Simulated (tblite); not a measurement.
## Run report: C4H7N3OSi, geometry relaxation

- system: C4H7N3OSi
- method: GFN2-xTB geometry optimisation, gas phase (tblite 0.8.0)

It belongs to a series of runs on one base structure; here: H on Si replaced by OC2H5.

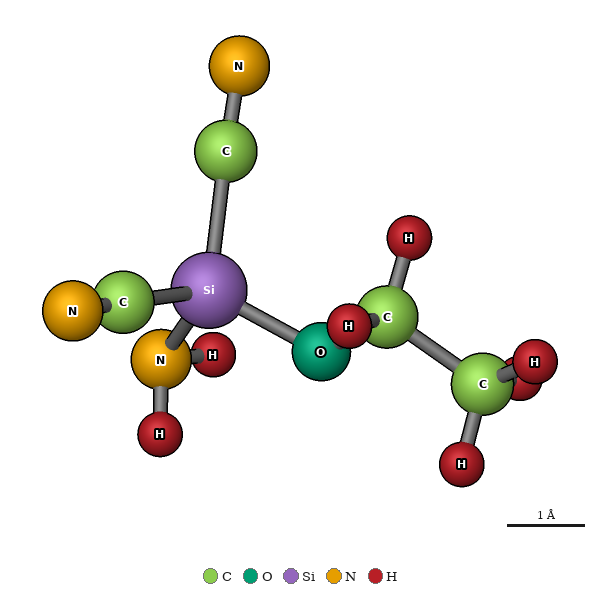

Figure 1. The structure as given in the input (ball-and-stick view, seen at a tilt).

**Input**
```
{"job": {"kind": "relax", "xc": "GFN2-xTB", "basis": "xTB"}, "charge": 0, "multiplicity": 1}
C      2.268400    -1.243500     0.205800
C      1.267200    -0.190200    -0.288700
O      0.024600    -0.452000     0.347200
Si    -1.276000     0.570100    -0.020800
N     -2.493300    -0.165000     0.974200
C     -0.958100     2.364100     0.504200
N     -0.720600     3.457700     0.834600
C     -1.743800     0.520700    -1.850100
N     -2.006900     0.457200    -2.984400
H      3.239500    -1.088500    -0.241000
H      1.905900    -2.249300    -0.044600
H      2.357100    -1.202000     1.298000
H      1.636300     0.803500     0.001200
H      1.186300    -0.264300    -1.372600
H     -2.554800    -1.132300     0.693100
H     -2.139400    -0.177400     1.932500
```

The first line tells a small driver script what to run in tblite; the rest is the geometry in Å.

Launch command:
```bash
OMP_NUM_THREADS=1 python <driver script> task.json out
```

**The program's output**
```
step      E/eV     max force
  0    -724.67235    2.804
  1    -724.46223    8.265
  2    -724.85917    1.006
  3    -724.89376    0.675
  4    -724.94744    0.431
  5    -724.95384    0.966
  6    -724.97691    0.403
  7    -725.00885    0.667
  8    -725.03787    0.677
  9    -725.06167    0.425
 10    -725.08040    0.309
 11    -725.09363    0.298
 12    -725.10168    0.256
 13    -725.10819    0.185
 14    -725.11321    0.174
 15    -725.11639    0.141
 16    -725.11896    0.151
 17    -725.12140    0.101
 18    -725.12322    0.095
 19    -725.12431    0.073
 20    -725.12515    0.087
 21    -725.12630    0.107
 22    -725.12807    0.101
 23    -725.12974    0.086
 24    -725.13076    0.068
 25    -725.13143    0.061
 26    -725.13222    0.071
 27    -725.13322    0.086
 28    -725.13419    0.081
 29    -725.13491    0.066
 30    -725.13549    0.057
 31    -725.13609    0.059
 32    -725.13669    0.065
 33    -725.13711    0.050
 34    -725.13735    0.035
 35    -725.13750    0.030
 36    -725.13763    0.029
 37    -725.13774    0.026
 38    -725.13779    0.017
 39    -725.13781    0.010
 40    -725.13782    0.008
```

**Trajectory as extended XYZ (Å, eV, eV/Å), 14 of the 41 frames kept, from step=0 to step=40**
```
16
Properties=species:S:1:pos:R:3:forces:R:3 step=0 energy=-724.67235
C     2.2684   -1.2435    0.2058   -0.4310  -0.2650   0.2560
C     1.2672   -0.1902   -0.2887    0.7260  -0.7490   0.8160
O     0.0246   -0.4520    0.3472   -0.5980   1.7520  -1.2940
Si   -1.2760    0.5701   -0.0208    0.6280  -0.7940   0.6150
N    -2.4933   -0.1650    0.9742    0.5890   0.2470   0.0620
C    -0.9581    2.3641    0.5042    0.4910   2.0380   0.5100
N    -0.7206    3.4577    0.8346   -0.5710  -2.6290  -0.7910
C    -1.7438    0.5207   -1.8501   -0.4490  -0.0680  -2.1510
N    -2.0069    0.4572   -2.9844    0.6240   0.1560   2.6520
H     3.2395   -1.0885   -0.2410    0.1200   0.0430  -0.0760
H     1.9059   -2.2493   -0.0446    0.1160   0.3130  -0.0300
H     2.3571   -1.2020    1.2980   -0.0030   0.1080  -0.2950
H     1.6363    0.8035    0.0012   -0.1640  -0.0540  -0.1700
H     1.1863   -0.2643   -1.3726   -0.1720   0.1270  -0.0840
H    -2.5548   -1.1323    0.6931   -0.4360  -0.2340   0.0960
H    -2.1394   -0.1774    1.9325   -0.4690   0.0090  -0.1190
16
Properties=species:S:1:pos:R:3:forces:R:3 step=3 energy=-724.89376
C     2.2633   -1.2518    0.2130    0.0460  -0.0800   0.0520
C     1.2850   -0.2055   -0.2748    0.1740   0.0850  -0.1520
O     0.0152   -0.4011    0.3070    0.2360   0.4370  -0.4570
Si   -1.2614    0.5581   -0.0107   -0.0940   0.1670  -0.0890
N    -2.4767   -0.1647    0.9727    0.2280  -0.0790  -0.0180
C    -0.9571    2.3600    0.4994   -0.0010  -0.0680  -0.0860
N    -0.7257    3.4348    0.8277   -0.1000  -0.4630  -0.1520
C    -1.7414    0.5224   -1.8468    0.0390   0.0500   0.1450
N    -2.0014    0.4589   -2.9622    0.1140   0.0390   0.4360
H     3.2385   -1.0878   -0.2413   -0.0780  -0.0110   0.0300
H     1.9082   -2.2435   -0.0466   -0.0040  -0.0790  -0.0570
H     2.3577   -1.1989    1.2924    0.0400   0.0280   0.0890
H     1.6325    0.8000   -0.0043    0.0730  -0.0570  -0.0910
H     1.1830   -0.2603   -1.3689    0.0700   0.0440   0.1160
H    -2.5715   -1.1349    0.6983   -0.3910  -0.0440   0.1040
H    -2.1558   -0.1767    1.9338   -0.3530   0.0300   0.1290
16
Properties=species:S:1:pos:R:3:forces:R:3 step=6 energy=-724.97691
C     2.2638   -1.2608    0.2205    0.0340   0.0130  -0.0240
C     1.3141   -0.1974   -0.2890   -0.0160   0.0980  -0.1050
O     0.0354   -0.3468    0.2534    0.0150  -0.1580   0.1480
Si   -1.2690    0.5661   -0.0138    0.0740  -0.3170   0.1820
N    -2.4515   -0.1803    0.9714   -0.1270   0.0590   0.2160
C    -0.9642    2.3326    0.4815   -0.0650   0.2250   0.0450
N    -0.7324    3.4018    0.8159    0.0170   0.0100  -0.0220
C    -1.7361    0.5317   -1.8152   -0.0620   0.0740   0.2100
N    -1.9906    0.4630   -2.9254   -0.0640  -0.0050  -0.3830
H     3.2334   -1.0904   -0.2381    0.0610  -0.0790   0.0440
H     1.9082   -2.2523   -0.0527    0.0020   0.0470   0.0510
H     2.3623   -1.1962    1.3019   -0.0260  -0.0370  -0.0410
H     1.6528    0.8014   -0.0168    0.3520   0.1600  -0.0660
H     1.1986   -0.2551   -1.3707    0.2930   0.0080  -0.2760
H    -2.6267   -1.1371    0.7129   -0.2610  -0.1420  -0.0050
H    -2.2057   -0.1713    1.9527   -0.2270   0.0430   0.0240
16
Properties=species:S:1:pos:R:3:forces:R:3 step=9 energy=-725.06167
C     2.2666   -1.2611    0.2206    0.1780   0.0640  -0.1080
C     1.3593   -0.1647   -0.3289    0.0930  -0.1650   0.0560
O     0.0776   -0.3241    0.2224    0.1730   0.0890  -0.0840
Si   -1.2757    0.5288    0.0148    0.1410  -0.0560   0.1290
N    -2.4560   -0.2141    0.9982   -0.1980  -0.0250  -0.0050
C    -0.9926    2.3208    0.4627   -0.1110  -0.2650   0.0910
N    -0.7337    3.3802    0.8009    0.0490   0.3260   0.0240
C    -1.7557    0.5539   -1.7836   -0.1700  -0.1560  -0.3570
N    -1.9781    0.4721   -2.9045    0.0210   0.0930   0.1620
H     3.2450   -1.1114   -0.2256    0.1400  -0.1240   0.0570
H     1.9068   -2.2570   -0.0502   -0.0390   0.2530   0.0550
H     2.3623   -1.2000    1.3082   -0.1300   0.0400  -0.2430
H     1.7525    0.8315   -0.0496   -0.1090  -0.3020  -0.1990
H     1.2823   -0.2458   -1.4302    0.1220   0.1250   0.3430
H    -2.7512   -1.1449    0.7383   -0.0440   0.1370   0.0920
H    -2.3171   -0.1552    1.9950   -0.1150  -0.0340  -0.0130
16
Properties=species:S:1:pos:R:3:forces:R:3 step=12 energy=-725.10168
C     2.2857   -1.2564    0.2102    0.0900  -0.0480  -0.0040
C     1.3955   -0.1631   -0.3436    0.0340   0.0000   0.0110
O     0.1132   -0.3043    0.1998   -0.0720  -0.0420   0.0650
Si   -1.2711    0.5034    0.0368   -0.0840   0.0680  -0.1280
N    -2.4732   -0.2274    1.0122    0.0460   0.1190  -0.0620
C    -1.0130    2.3099    0.4728    0.0490   0.0930   0.2210
N    -0.7366    3.3772    0.7862   -0.1110  -0.1880  -0.1220
C    -1.7767    0.5478   -1.7730    0.0240  -0.1680   0.1920
N    -1.9750    0.4866   -2.8980   -0.0560   0.0750  -0.0410
H     3.2725   -1.1361   -0.2148    0.2170  -0.0780  -0.0130
H     1.9003   -2.2373   -0.0462   -0.0570  -0.0470  -0.0890
H     2.3497   -1.1957    1.2914   -0.0050   0.0900   0.0720
H     1.7968    0.8215   -0.0855   -0.0010   0.0780   0.0410
H     1.3389   -0.2295   -1.4338   -0.0260  -0.0240  -0.0860
H    -2.8239   -1.1379    0.7603   -0.0030   0.0640  -0.0050
H    -2.3908   -0.1498    2.0139   -0.0440   0.0080  -0.0520
16
Properties=species:S:1:pos:R:3:forces:R:3 step=15 energy=-725.11639
C     2.3039   -1.2590    0.2052   -0.0450   0.0080   0.0140
C     1.4076   -0.1648   -0.3461   -0.0050   0.0570  -0.0470
O     0.1187   -0.3044    0.2008    0.0620  -0.0210  -0.0240
Si   -1.2716    0.5013    0.0347    0.0950  -0.0690   0.0780
N    -2.4793   -0.2173    1.0089   -0.0270   0.0220  -0.0060
C    -1.0178    2.2993    0.4993   -0.0170  -0.1080   0.0040
N    -0.7468    3.3762    0.7736   -0.0420   0.0590   0.0140
C    -1.7846    0.5228   -1.7655    0.0010  -0.0390  -0.0490
N    -1.9805    0.5011   -2.8931   -0.0480   0.0220   0.0710
H     3.3041   -1.1550   -0.2106   -0.0720  -0.0570   0.0610
H     1.8934   -2.2316   -0.0542    0.0700  -0.0170  -0.0310
H     2.3448   -1.1840    1.2888    0.0750  -0.0010   0.0000
H     1.8046    0.8226   -0.0920    0.0030   0.0670   0.0700
H     1.3509   -0.2268   -1.4374   -0.0560  -0.0460  -0.0560
H    -2.8410   -1.1250    0.7647   -0.0070   0.0370  -0.0820
H    -2.4139   -0.1466    2.0115    0.0110   0.0850  -0.0170
16
Properties=species:S:1:pos:R:3:forces:R:3 step=18 energy=-725.12322
C     2.3074   -1.2589    0.2042    0.0020   0.0300  -0.0200
C     1.4184   -0.1575   -0.3548    0.0420  -0.0430   0.0190
O     0.1319   -0.3058    0.1962    0.0460  -0.0220   0.0000
Si   -1.2624    0.4905    0.0416    0.0340  -0.0320  -0.0030
N    -2.4843   -0.2111    1.0071   -0.0200  -0.0140   0.0030
C    -1.0214    2.2866    0.5144    0.0170   0.0270  -0.0320
N    -0.7611    3.3726    0.7656   -0.0610  -0.0360   0.0230
C    -1.7868    0.5062   -1.7574    0.0280   0.0290   0.0320
N    -1.9909    0.5117   -2.8834   -0.0560  -0.0120   0.0180
H     3.3123   -1.1726   -0.2005   -0.0290   0.0150  -0.0020
H     1.8989   -2.2319   -0.0624    0.0270   0.0360   0.0370
H     2.3522   -1.1784    1.2885    0.0020  -0.0340  -0.0440
H     1.8133    0.8325   -0.0886   -0.0340  -0.0740  -0.0490
H     1.3536   -0.2302   -1.4487    0.0090   0.0360   0.0780
H    -2.8577   -1.1126    0.7572   -0.0050   0.0410  -0.0400
H    -2.4309   -0.1321    2.0097   -0.0010   0.0510  -0.0220
16
Properties=species:S:1:pos:R:3:forces:R:3 step=22 energy=-725.12807
C     2.3151   -1.2575    0.2012    0.0500  -0.0610   0.0240
C     1.4282   -0.1621   -0.3548   -0.0610   0.0110   0.0080
O     0.1453   -0.3165    0.1992   -0.0540  -0.0330   0.0480
Si   -1.2485    0.4788    0.0453    0.0310   0.0390  -0.0030
N    -2.4875   -0.2027    1.0014    0.0260   0.0130  -0.0040
C    -1.0206    2.2774    0.5147   -0.0020  -0.0430  -0.0370
N    -0.7861    3.3679    0.7687   -0.0280   0.0450   0.0370
C    -1.7816    0.5018   -1.7483   -0.0050   0.0230  -0.0320
N    -2.0133    0.5157   -2.8688   -0.0370  -0.0140   0.0170
H     3.3189   -1.1781   -0.1987    0.0740   0.0430  -0.0540
H     1.9062   -2.2281   -0.0606   -0.0170  -0.0700  -0.0180
H     2.3575   -1.1819    1.2831    0.0150   0.0050   0.0660
H     1.8137    0.8277   -0.0954    0.0490   0.0660   0.0380
H     1.3575   -0.2253   -1.4443    0.0130  -0.0310  -0.0780
H    -2.8704   -1.0971    0.7425   -0.0210   0.0210   0.0300
H    -2.4421   -0.1110    2.0035   -0.0340  -0.0140  -0.0420
16
Properties=species:S:1:pos:R:3:forces:R:3 step=25 energy=-725.13143
C     2.3263   -1.2617    0.2007    0.0000   0.0000  -0.0050
C     1.4321   -0.1657   -0.3535    0.0300  -0.0130   0.0040
O     0.1522   -0.3315    0.2082    0.0250   0.0270  -0.0240
Si   -1.2349    0.4731    0.0465    0.0080   0.0110  -0.0090
N    -2.4864   -0.1937    0.9937    0.0010   0.0010  -0.0100
C    -1.0182    2.2709    0.5107    0.0050   0.0410   0.0130
N    -0.8133    3.3648    0.7758   -0.0130   0.0310   0.0210
C    -1.7765    0.5023   -1.7422   -0.0210   0.0050  -0.0280
N    -2.0387    0.5165   -2.8556   -0.0290  -0.0080  -0.0420
H     3.3308   -1.1766   -0.2037   -0.0200   0.0080   0.0010
H     1.9122   -2.2327   -0.0603    0.0450  -0.0090  -0.0130
H     2.3648   -1.1856    1.2850    0.0420   0.0020  -0.0180
H     1.8180    0.8283   -0.0970   -0.0080  -0.0320   0.0450
H     1.3618   -0.2249   -1.4467   -0.0090  -0.0510   0.0320
H    -2.8832   -1.0809    0.7325   -0.0210   0.0110   0.0380
H    -2.4546   -0.0937    1.9945   -0.0350  -0.0230  -0.0040
16
Properties=species:S:1:pos:R:3:forces:R:3 step=28 energy=-725.13419
C     2.3357   -1.2667    0.2003   -0.0030   0.0280  -0.0120
C     1.4384   -0.1710   -0.3509    0.0180  -0.0270   0.0160
O     0.1589   -0.3362    0.2106   -0.0200   0.0240  -0.0100
Si   -1.2243    0.4736    0.0442   -0.0650   0.0120  -0.0460
N    -2.4838   -0.1868    0.9865   -0.0130  -0.0060   0.0080
C    -1.0156    2.2739    0.5091   -0.0030   0.0630   0.0370
N    -0.8353    3.3696    0.7861   -0.0080  -0.0300  -0.0050
C    -1.7775    0.5048   -1.7452   -0.0100  -0.0100   0.0150
N    -2.0628    0.5144   -2.8532   -0.0070  -0.0030  -0.0040
H     3.3374   -1.1720   -0.2092   -0.0140  -0.0170   0.0090
H     1.9253   -2.2398   -0.0630    0.0590   0.0310   0.0130
H     2.3793   -1.1881    1.2848    0.0340  -0.0250  -0.0380
H     1.8213    0.8237   -0.0881    0.0040  -0.0650  -0.0150
H     1.3637   -0.2358   -1.4439    0.0220  -0.0010   0.0470
H    -2.8971   -1.0680    0.7337   -0.0070  -0.0160  -0.0500
H    -2.4711   -0.0866    1.9868    0.0130   0.0410   0.0360
16
Properties=species:S:1:pos:R:3:forces:R:3 step=31 energy=-725.13609
C     2.3428   -1.2680    0.1993    0.0180  -0.0250   0.0170
C     1.4407   -0.1783   -0.3460   -0.0510   0.0110   0.0030
O     0.1585   -0.3374    0.2124   -0.0450   0.0160  -0.0050
Si   -1.2233    0.4768    0.0389   -0.0160   0.0180   0.0380
N    -2.4841   -0.1819    0.9825   -0.0110  -0.0070   0.0160
C    -1.0151    2.2785    0.5112   -0.0370  -0.0460   0.0000
N    -0.8505    3.3746    0.7948    0.0130   0.0150   0.0060
C    -1.7799    0.5051   -1.7484   -0.0290  -0.0060  -0.0160
N    -2.0807    0.5122   -2.8525    0.0090  -0.0030   0.0140
H     3.3414   -1.1696   -0.2132    0.0320   0.0090  -0.0200
H     1.9411   -2.2423   -0.0635    0.0110  -0.0410  -0.0040
H     2.3937   -1.1930    1.2814    0.0250  -0.0150   0.0420
H     1.8227    0.8134   -0.0828    0.0360   0.0270  -0.0050
H     1.3660   -0.2438   -1.4364    0.0180   0.0050  -0.0360
H    -2.9037   -1.0603    0.7274    0.0100   0.0150  -0.0300
H    -2.4775   -0.0769    1.9834    0.0160   0.0280  -0.0190
16
Properties=species:S:1:pos:R:3:forces:R:3 step=34 energy=-725.13735
C     2.3503   -1.2713    0.2001    0.0010  -0.0120   0.0040
C     1.4423   -0.1816   -0.3441    0.0230  -0.0050  -0.0020
O     0.1571   -0.3347    0.2104    0.0210   0.0010  -0.0100
Si   -1.2255    0.4789    0.0392    0.0130  -0.0090   0.0040
N    -2.4857   -0.1800    0.9816   -0.0080   0.0140  -0.0100
C    -1.0203    2.2786    0.5141   -0.0340  -0.0040   0.0060
N    -0.8622    3.3752    0.7998    0.0140   0.0030   0.0040
C    -1.7858    0.5043   -1.7475   -0.0220   0.0010   0.0200
N    -2.0936    0.5112   -2.8494    0.0040  -0.0050  -0.0150
H     3.3482   -1.1687   -0.2169   -0.0140   0.0210  -0.0050
H     1.9554   -2.2486   -0.0643   -0.0020  -0.0170   0.0090
H     2.4083   -1.1988    1.2830    0.0040  -0.0110   0.0050
H     1.8319    0.8088   -0.0817   -0.0090   0.0040  -0.0080
H     1.3737   -0.2483   -1.4362   -0.0040   0.0090   0.0050
H    -2.9145   -1.0518    0.7197    0.0120   0.0170   0.0110
H    -2.4869   -0.0643    1.9810    0.0000  -0.0090  -0.0180
16
Properties=species:S:1:pos:R:3:forces:R:3 step=37 energy=-725.13774
C     2.3522   -1.2737    0.2009   -0.0050   0.0090  -0.0050
C     1.4453   -0.1826   -0.3442    0.0030  -0.0010   0.0000
O     0.1589   -0.3328    0.2079    0.0040  -0.0060   0.0060
Si   -1.2251    0.4786    0.0397    0.0020   0.0040  -0.0210
N    -2.4871   -0.1780    0.9805   -0.0020   0.0220  -0.0140
C    -1.0264    2.2787    0.5158   -0.0060   0.0090   0.0070
N    -0.8627    3.3748    0.8010    0.0020  -0.0100   0.0010
C    -1.7909    0.5044   -1.7459   -0.0050  -0.0030   0.0030
N    -2.0950    0.5103   -2.8491    0.0030  -0.0040   0.0110
H     3.3485   -1.1660   -0.2186   -0.0050  -0.0010   0.0020
H     1.9586   -2.2523   -0.0632    0.0040   0.0100   0.0080
H     2.4124   -1.2017    1.2842   -0.0020  -0.0060  -0.0120
H     1.8346    0.8083   -0.0828    0.0000  -0.0070   0.0000
H     1.3765   -0.2483   -1.4363    0.0060  -0.0020   0.0030
H    -2.9170   -1.0485    0.7194   -0.0010  -0.0130  -0.0040
H    -2.4902   -0.0623    1.9792    0.0030  -0.0010   0.0140
16
Properties=species:S:1:pos:R:3:forces:R:3 step=40 energy=-725.13782
C     2.3523   -1.2736    0.2008    0.0000   0.0010   0.0000
C     1.4446   -0.1835   -0.3433   -0.0030   0.0030  -0.0020
O     0.1583   -0.3340    0.2092   -0.0020   0.0030  -0.0020
Si   -1.2245    0.4795    0.0382   -0.0010   0.0020   0.0050
N    -2.4881   -0.1753    0.9789   -0.0070   0.0040  -0.0010
C    -1.0277    2.2794    0.5168    0.0010  -0.0050  -0.0030
N    -0.8628    3.3752    0.8023    0.0000  -0.0010   0.0050
C    -1.7920    0.5039   -1.7462    0.0020   0.0000  -0.0010
N    -2.0959    0.5093   -2.8493   -0.0010  -0.0040   0.0010
H     3.3480   -1.1648   -0.2192    0.0020  -0.0020  -0.0010
H     1.9599   -2.2526   -0.0624   -0.0010   0.0010  -0.0010
H     2.4134   -1.2029    1.2837   -0.0010   0.0020   0.0010
H     1.8334    0.8074   -0.0821    0.0040   0.0010   0.0030
H     1.3757   -0.2489   -1.4352    0.0030  -0.0030  -0.0030
H    -2.9145   -1.0482    0.7182    0.0020   0.0020   0.0030
H    -2.4878   -0.0620    1.9784    0.0010  -0.0020  -0.0040
```

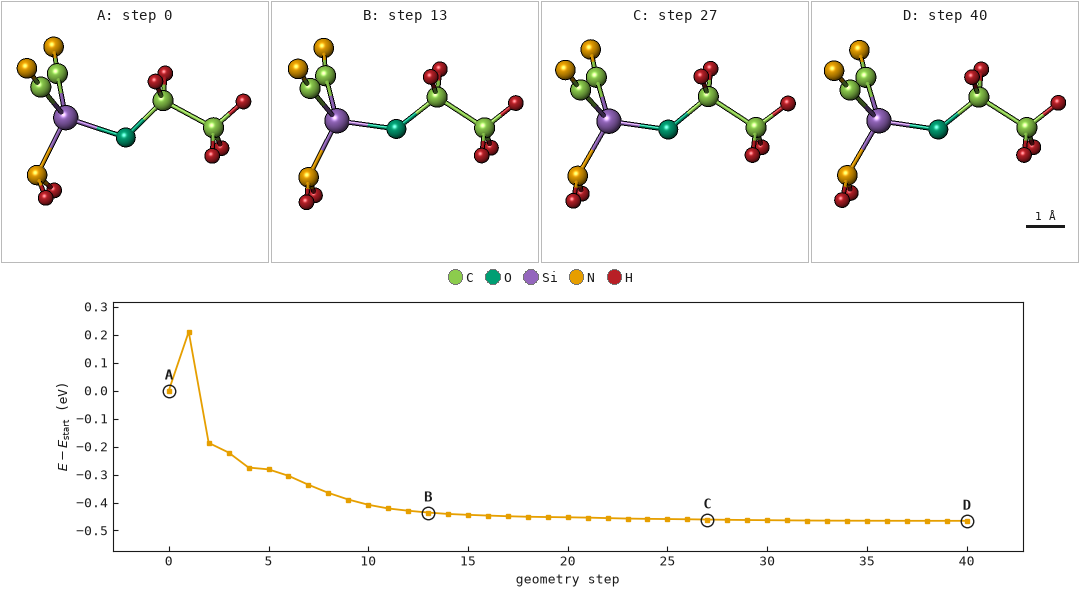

Figure 2. Frames of the relaxation (ball-and-stick view, seen on its broad side) above the curves, on which the letters mark them (steps are counted from 0).

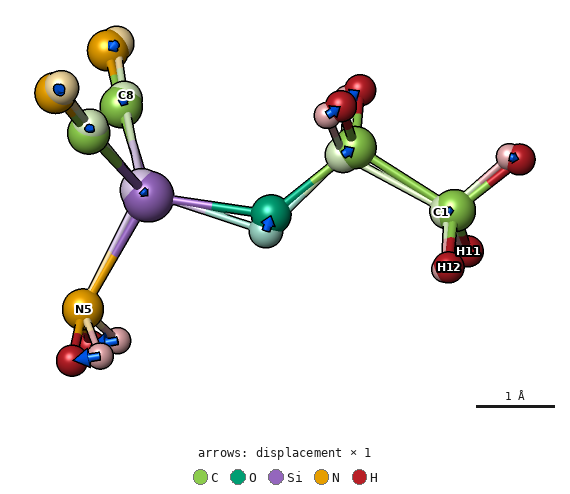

Figure 3. Start (faint) and end (solid) with the displacements as blue arrows, at true length (ball-and-stick view, seen on its broad side). The two geometries are laid on each other by the best rigid fit. The largest moves after the best rigid fit, 0.37 Å, are those of H15 and H16. Largest moves by element: H 0.37 Å, O 0.23 Å, C 0.19 Å, N 0.17 Å, Si 0.12 Å. Among the contacts that change: O3–Si4 1.695 → 1.613 Å, Si4–N5 1.736 → 1.706 Å, Si4–C6 1.896 → 1.873 Å, C6–N7 1.167 → 1.144 Å. Among the angles that change: C2–O3–Si4 117.6° → 133.4°, Si4–N5–H15 106.8° → 120.3°, O3–Si4–N5 99.1° → 112.5°. Over 40 geometry steps the energy falls by 0.465 eV. The largest force component goes from 2.7 to 0.007 eV/Å. (Atoms are counted from 1 in the order of the input.)

**Key numbers**

```json
{"quantity": "outcome", "value": "converged"}
{"quantity": "total energy", "value": "−725.1378 eV"}
{"quantity": "hardware", "value": "1 CPU thread, shared host"}
{"quantity": "wall time", "value": "0.52 s"}
{"quantity": "peak memory", "value": "0.18 GiB"}
```

Hardware: one thread of Arm Neoverse N1. The machine was shared with other jobs.
